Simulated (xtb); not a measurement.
## Energy and gradient calculation of C3H12AlOP

System: C3H12AlOP (Al(OPMe3)H3).
Method: GFN2-xTB (xtb 6.7.1 later snapshot).

The geometry was optimised with GFN2-xTB.

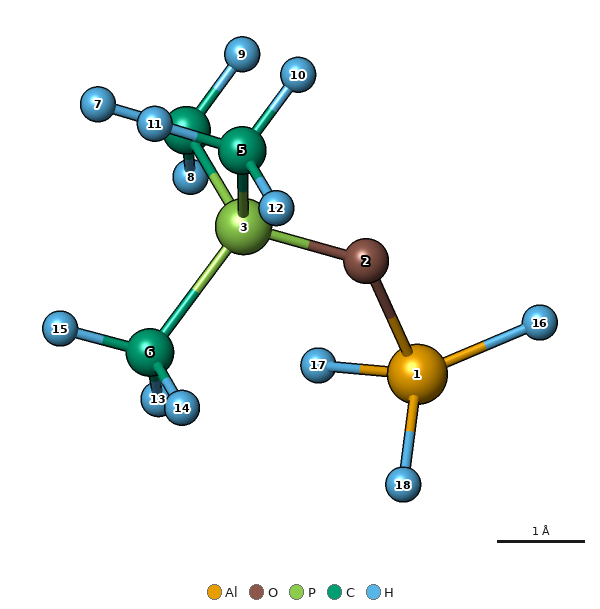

Figure 1. The structure (ball-and-stick view, seen at a tilt; atoms are numbered from 1 in the order of the input). Sticks mark near contacts. Bond lengths as drawn: Al–H 1.56 to 1.61 Å, Al–O 1.84 Å, C–H 1.09 Å, C–P 1.81 to 1.82 Å and O–P 1.50 Å.

**Key numbers**

- outcome: converged
- electrons treated: 38
- total energy: −20.297808 hartree
- dispersion energy: −0.014474 hartree
- basis functions: 48
- largest force: 0.006 eV/Å
- HOMO: −9.41 eV
- LUMO: −3.38 eV
- dipole moment: 9.47 D
- hardware: 1 thread of Arm Neoverse V2, 24 GiB of memory available, shared host
- peak memory: 0.074 GiB

Settings chosen away from the usual ones: method = gfn2-xtb; task = gradient; x = {"accuracy": 1000}; geo = {"prev": "A"}. These settings are looser than, or depart from, a standard set-up, so the numbers are not reference values for this system.

**Input (mol.xyz)**
```
18
start
Al     0.72113    -1.19355    -2.27030
O      0.90880    -0.84007    -0.47618
P      0.07334     0.05161     0.40122
C      0.58708     1.78223     0.21258
C      0.30662    -0.43669     2.14035
C     -1.68587    -0.07923    -0.01378
H     -0.00384     2.44474     0.83849
H      0.46484     2.04076    -0.83804
H      1.64106     1.86311     0.47223
H      1.36268    -0.35456     2.38987
H     -0.27858     0.19657     2.80100
H     -0.00136    -1.47403     2.25449
H     -1.77160     0.14284    -1.07696
H     -2.00082    -1.10823     0.14806
H     -2.29515     0.60062     0.57486
H      2.20285    -1.58840    -2.57945
H      0.19199     0.24111    -2.77102
H     -0.42319    -2.28885    -2.20747
```

**File detailed.inp**
```
$chrg 0
$spin 0
$end
```

Command:
```bash
xtb mol.xyz --grad --gfn2 --acc 1000 --input detailed.inp > mol.out 2> xtb.err
```

**Output**
```
* xtb version 6.7.1
   ID    Z sym.   atoms
    1   13 Al     1
    2    8 O      2
    3   15 P      3
    4    6 C      4-6
    5    1 H      7-18

           -------------------------------------------------
          |                Calculation Setup                |
           -------------------------------------------------

          program call               : xtb mol.xyz --grad --gfn2 --acc 1000 --input detailed.inp
          coordinate file            : mol.xyz
          omp threads                :                     1

molecular fragmentation (1/2 indicates fragments):
111112111111222112
# atoms in fragment 1/2:    13     5
 fragment masses (1/2) :      106.04       16.04
CMA distance (Bohr)    :   4.096
constraining FC (au)   :  0.0500

           -------------------------------------------------
          |                 G F N 2 - x T B                 |
           -------------------------------------------------

      * Hamiltonian:
        H0-scaling (s, p, d)           1.850000    2.230000    2.230000
        zeta-weighting                 0.500000
      * Dispersion:
        s8                             2.700000
        a1                             0.520000
        a2                             5.000000
        s9                             5.000000
      * Repulsion:
        kExp                           1.500000    1.000000
        rExp                           1.000000
      * Coulomb:
        alpha                          2.000000
        third order                    shell-resolved
        anisotropic                    true
        a3                             3.000000
        a5                             4.000000
        cn-shift                       1.200000
        cn-exp                         4.000000
        max-rad                        5.000000

          ...................................................
          :                      SETUP                      :
          :.................................................:
          :  # basis functions                  48          :
          :  # atomic orbitals                  46          :
          :  # shells                           26          :
          :  # electrons                        38          :
          :  max. iterations                   250          :
          :  Hamiltonian                  GFN2-xTB          :
          :  restarted?                      false          :
          :  GBSA solvation                  false          :
          :  PC potential                    false          :
          :  electronic temp.          300.0000000     K    :
          :  accuracy                 1000.0000000          :
          :  -> integral cutoff          0.2000000E+02      :
          :  -> integral neglect         0.1000000E-04      :
          :  -> SCF convergence          0.1000000E-02 Eh   :
          :  -> wf. convergence          0.1000000E+00 e    :
          :  Broyden damping             0.4000000          :
          :  net charge                          0          :
          :  unpaired electrons                  0          :
          ...................................................

 iter      E             dE          RMSdq      gap      omega  full diag
   1    -20.3993966 -0.203994E+02  0.103E+01    5.24       0.0  T
   2    -20.5051196 -0.105723E+00  0.934E+00    6.12       1.0  T
   3    -20.5260601 -0.209405E-01  0.542E+00    6.28       1.0  T
   4    -20.5258159  0.244223E-03  0.120E+00    5.76       1.0  T
   5    -20.5284346 -0.261875E-02  0.578E-01    6.03       1.0  T
   6    -20.5289880 -0.553373E-03  0.151E-01    5.99       1.0  T
   7    -20.5290035 -0.155606E-04  0.579E-02    6.03       1.0  T

   *** convergence criteria satisfied after 7 iterations ***

         #    Occupation            Energy/Eh            Energy/eV
      -------------------------------------------------------------
         1        2.0000           -0.7337217             -19.9656
       ...           ...                  ...                  ...
        13        2.0000           -0.5041391             -13.7183
        14        2.0000           -0.5015152             -13.6469
        15        2.0000           -0.4680550             -12.7364
        16        2.0000           -0.4586480             -12.4804
        17        2.0000           -0.4256303             -11.5820
        18        2.0000           -0.3578676              -9.7381
        19        2.0000           -0.3458894              -9.4121 (HOMO)
        20                         -0.1242214              -3.3802 (LUMO)
        21                         -0.1216770              -3.3110
        22                         -0.1084879              -2.9521
        23                         -0.1049774              -2.8566
        24                         -0.0916117              -2.4929
       ...                                ...                  ...
        46                          1.2260482              33.3625
      -------------------------------------------------------------
                  HL-Gap            0.2216680 Eh            6.0319 eV
             Fermi-level           -0.2350554 Eh           -6.3962 eV

 SCC (total)                   0 d,  0 h,  0 min,  0.007 sec
 SCC setup                      ...        0 min,  0.000 sec (  1.012%)
 Dispersion                     ...        0 min,  0.000 sec (  1.115%)
 classical contributions        ...        0 min,  0.000 sec (  0.165%)
 integral evaluation            ...        0 min,  0.001 sec ( 16.046%)
 iterations                     ...        0 min,  0.003 sec ( 45.659%)
 molecular gradient             ...        0 min,  0.002 sec ( 34.488%)
 printout                       ...        0 min,  0.000 sec (  1.282%)

         :::::::::::::::::::::::::::::::::::::::::::::::::::::
         ::                     SUMMARY                     ::
         :::::::::::::::::::::::::::::::::::::::::::::::::::::
         :: total energy             -20.297807654429 Eh    ::
         :: gradient norm              0.000179741634 Eh/a0 ::
         :: HOMO-LUMO gap              6.031892568340 eV    ::
         ::.................................................::
         :: SCC energy               -20.528941796773 Eh    ::
         :: -> isotropic ES            0.078315822429 Eh    ::
         :: -> anisotropic ES          0.006327509386 Eh    ::
         :: -> anisotropic XC          0.001640577193 Eh    ::
         :: -> dispersion             -0.014474067551 Eh    ::
         :: repulsion energy           0.231134142344 Eh    ::
         :: add. restraining           0.000000000000 Eh    ::
         :: total charge              -0.000000000000 e     ::
         :::::::::::::::::::::::::::::::::::::::::::::::::::::

           -------------------------------------------------
          |                Property Printout                |
           -------------------------------------------------

    * Orbital Energies and Occupations

         #    Occupation            Energy/Eh            Energy/eV
      -------------------------------------------------------------
         1        2.0000           -0.7337217             -19.9656
       ...           ...                  ...                  ...
         7        2.0000           -0.5471179             -14.8878
         8        2.0000           -0.5465620             -14.8727
         9        2.0000           -0.5239162             -14.2565
        10        2.0000           -0.5222705             -14.2117
        11        2.0000           -0.5180516             -14.0969
        12        2.0000           -0.5083134             -13.8319
        13        2.0000           -0.5041391             -13.7183
        14        2.0000           -0.5015152             -13.6469
        15        2.0000           -0.4680550             -12.7364
        16        2.0000           -0.4586480             -12.4804
        17        2.0000           -0.4256303             -11.5820
        18        2.0000           -0.3578676              -9.7381
        19        2.0000           -0.3458894              -9.4121 (HOMO)
        20                         -0.1242214              -3.3802 (LUMO)
        21                         -0.1216770              -3.3110
        22                         -0.1084879              -2.9521
        23                         -0.1049774              -2.8566
        24                         -0.0916117              -2.4929
        25                         -0.0883900              -2.4052
        26                         -0.0351008              -0.9551
        27                          0.0073796               0.2008
        28                          0.0247367               0.6731
        29                          0.1130755               3.0769
        30                          0.1195189               3.2523
       ...                                ...                  ...
        46                          1.2260482              33.3625
      -------------------------------------------------------------
                  HL-Gap            0.2216680 Eh            6.0319 eV
             Fermi-level           -0.2350554 Eh           -6.3962 eV

     #   Z          covCN         q      C6AA      α(0)
     1  13          3.732     0.375    93.230    19.676
     2   8          1.536    -0.327    19.568     5.967
     3  15          4.000     0.262   149.135    21.937
     4   6          3.701    -0.136    23.280     6.900
     5   6          3.701    -0.135    23.278     6.899
     6   6          3.701    -0.138    23.327     6.907
     7   1          0.926     0.076     2.015     2.220
     8   1          0.928     0.107     1.724     2.053
     9   1          0.927     0.091     1.871     2.139
    10   1          0.927     0.089     1.888     2.149
    11   1          0.926     0.075     2.027     2.226
    12   1          0.927     0.091     1.870     2.138
    13   1          0.929     0.117     1.635     1.999
    14   1          0.927     0.098     1.798     2.097
    15   1          0.926     0.077     2.009     2.216
    16   1          0.877    -0.225    12.918     5.627
    17   1          0.863    -0.260    16.764     6.413
    18   1          0.871    -0.238    14.270     5.915

 Mol. C6AA /au·bohr⁶  :       4089.310903
 Mol. C8AA /au·bohr⁸  :     130773.697349
 Mol. α(0) /au        :        105.479733

Wiberg/Mayer (AO) data.
largest (>0.10) Wiberg bond orders for each atom

 ---------------------------------------------------------------------------
     #   Z sym  total        # sym  WBO       # sym  WBO       # sym  WBO
 ---------------------------------------------------------------------------
     1  13      3.252 --    18      0.871    16      0.870    17      0.854
                             2      0.597
     2   8      2.423 --     3      1.657     1      0.597
     3  15      5.013 --     2      1.657     6      1.015     4      1.012
                             5      1.003
     4   6      3.993 --     3      1.012     7      0.960     9      0.947
                             8      0.941
     5   6      3.994 --     3      1.003    11      0.960    12      0.950
                            10      0.950
     6   6      3.992 --     3      1.015    15      0.960    14      0.943
                            13      0.934
     7   1      0.994 --     4      0.960
     8   1      0.989 --     4      0.941
     9   1      0.992 --     4      0.947
    10   1      0.992 --     5      0.950
    11   1      0.992 --     5      0.960
    12   1      0.992 --     5      0.950
    13   1      0.986 --     6      0.934
    14   1      0.990 --     6      0.943
    15   1      0.994 --     6      0.960
    16   1      0.949 --     1      0.870
    17   1      0.933 --     1      0.854
    18   1      0.943 --     1      0.871
 ---------------------------------------------------------------------------

Topologies differ in total number of bonds
Writing topology from bond orders to xtbtopo.mol

molecular dipole:
                 x           y           z       tot (Debye)
 q only:       -1.178       1.674       2.830
   full:       -1.219       1.771       3.041       9.467
molecular quadrupole (traceless):
                xx          xy          yy          xz          yz          zz
 q only:        3.193       3.976       1.351       5.199      -6.826      -4.544
  q+dip:        4.357       4.311       2.008       5.622      -8.108      -6.365
   full:        1.336       4.412       0.418       5.796      -6.397      -1.754

           -------------------------------------------------
          | TOTAL ENERGY              -20.297807654429 Eh   |
          | GRADIENT NORM               0.000179741634 Eh/α |
          | HOMO-LUMO GAP               6.031892568340 eV   |
           -------------------------------------------------

------------------------------------------------------------------------
------------------------------------------------------------------------
 total:
 *  cpu-time:     0 d,  0 h,  0 min,  0.014 sec
 * ratio c/w:     1.000 speedup
 SCF:
 *  cpu-time:     0 d,  0 h,  0 min,  0.007 sec
 * ratio c/w:     1.000 speedup
```
